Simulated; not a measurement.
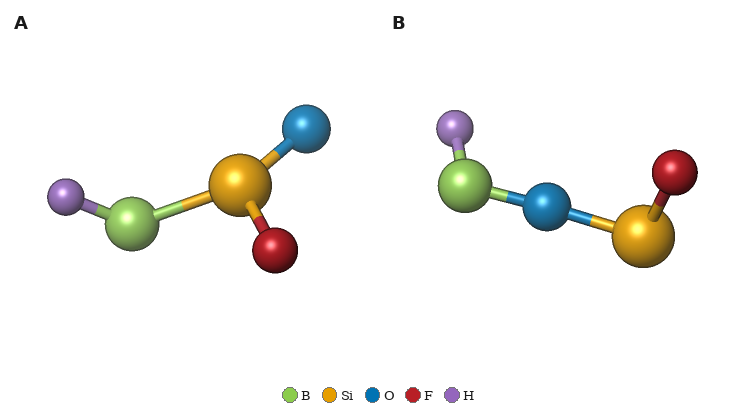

2 stationary structures of one formula. Charge −1, singlet. Geometries: PBE0-D4/def2-TZVPD. Electronic energies: RHF-CCSD(T) (frozen core)/def2-TZVPPD, without zero-point energy. No frequency run is at hand to confirm each as a minimum.

Rank them by energy, lowest first.

B is lowest (C1); A lies 23.3 kJ/mol above it (C1).

Give E(B) − E(A) in kJ/mol at these levels too: PBE-D4/def2-TZVPPD; r2SCAN-D4/def2-TZVPPD; PBE0-D4/def2-TZVPPD; ωB97M-V/def2-TZVPPD; PBE0-D4/def2-TZVPD; B3LYP-D4/def2-TZVPPD; RHF-CCSD(T) (frozen core)/def2-TZVPPD.

```csv
level,E(B) − E(A) (kJ/mol)
PBE-D4/def2-TZVPPD,−46.9
r2SCAN-D4/def2-TZVPPD,−37.8
PBE0-D4/def2-TZVPPD,−35.4
ωB97M-V/def2-TZVPPD,−34.6
PBE0-D4/def2-TZVPD,−35.5
B3LYP-D4/def2-TZVPPD,−46.8
RHF-CCSD(T) (frozen core)/def2-TZVPPD,−23.3
```

Cost: 14 timed runs behind this (inputs of 5 atoms) took 1.9 to 49 s of wall time each (median 4.3 s), on 2 threads of Arm Neoverse V1. The hosts were shared with other jobs. The program was a development build.
